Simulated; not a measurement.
# CsRb3Tb: the cost of one run

Method: DFT PBE, scalar-relativistic, plane waves, PAW; 4f electrons in the core of a trivalent norm-conserving potential.

### 1 The system as given

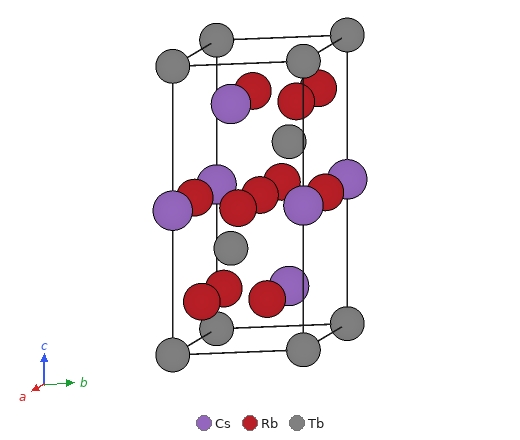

The starting structure, seen slightly off an axis (caesium purple, rubidium red, terbium grey). Atoms on the faces are drawn again on the opposite ones. The cell drawn here is the conventional one.

Structure file:

```cif
data_structure
_symmetry_space_group_name_H-M 'P 1'
_symmetry_Int_Tables_number 1
_cell_length_a 6.6834
_cell_length_b 6.6834
_cell_length_c 6.6834
_cell_angle_alpha 64.400
_cell_angle_beta 64.400
_cell_angle_gamma 64.400
_cell_volume 231.48
loop_
_atom_site_label
_atom_site_type_symbol
_atom_site_fract_x
_atom_site_fract_y
_atom_site_fract_z
_atom_site_occupancy
Cs1 Cs 0.50000 0.50000 0.50000 1
Rb1 Rb 0.00000 0.00000 0.50000 1
Rb2 Rb 0.50000 0.00000 0.00000 1
Rb3 Rb 0.00000 0.50000 0.00000 1
Tb1 Tb 0.00000 0.00000 0.00000 1
```

Recipe of the guess: random cell by space group and Wyckoff sites (R-3m, No. 166). Its size is a rough estimate.

### 2 A first look at the guess

input.yaml reads:

```yaml
crystal:
  lattice:
    - [3.56142338, 2.05618875, 5.26843367]
    - [-3.56142338, 2.05618875, 5.26843367]
    - [0.0, -4.1123775, 5.26843367]
  atoms:
    - { symbol: Cs, position: [0.5, 0.5, 0.5] }
    - { symbol: Rb, position: [0.0, 0.0, 0.5] }
    - { symbol: Rb, position: [0.5, 0.0, 0.0] }
    - { symbol: Rb, position: [0.0, 0.5, 0.0] }
    - { symbol: Tb, position: [0.0, 0.0, 0.0] }
basis:
  ecutwfc: 690
kpoints:
  mp_grid: { grid: [3, 3, 3] }
hamiltonian:
  xc: pbe
  pseudopotentials:
    kind: paw
    paw: { Tb: "pseudopotentials/pbe/nc/lanthanide_3plus/Tb.nc.paw" }
scf:
  occupations: { method: gaussian, width: 0.1 }
  lower_state_search: "off"
output:
  forces: true
  stress: true
  eigenvalues: true
```

The run is started by

```bash
dft run input.yaml --threads 1 --pin off --max-ram 2560MiB --backend cpu --events-out ev --progress --plain --runs-dir out
```

What time and memory should one allow on 1 thread of Intel Xeon 6975P-C (Granite Rapids), shared host?

About 4.2 s, with a peak of 0.61 GiB.
